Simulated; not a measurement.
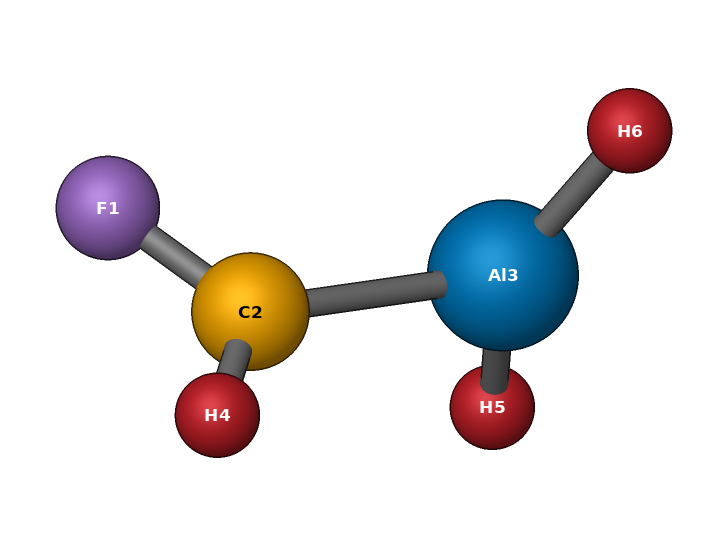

The questions are on Mulliken charges. State: charge +1, singlet. The geometry was computed by an optimisation with PBE0-D4/def2-TZVP. No frequency run is at hand to confirm it as a minimum. Properties computed with RKS PBE0-D4/def2-TZVP.

Give the Mulliken charges atom by atom.

```
atom  value (e)
  F1       0.04
  C2       0.19
 Al3       0.50
  H4       0.22
  H5       0.03
  H6       0.03
```

Mulliken values depend strongly on the basis set and can even reverse the polarity of a bond.

The PBE0-D4/def2-TZVP relaxation behind this (6 atoms in its input) took 27 s on 2 threads of Arm Neoverse V2. The host was shared, so the time is rough. The program was a development build.
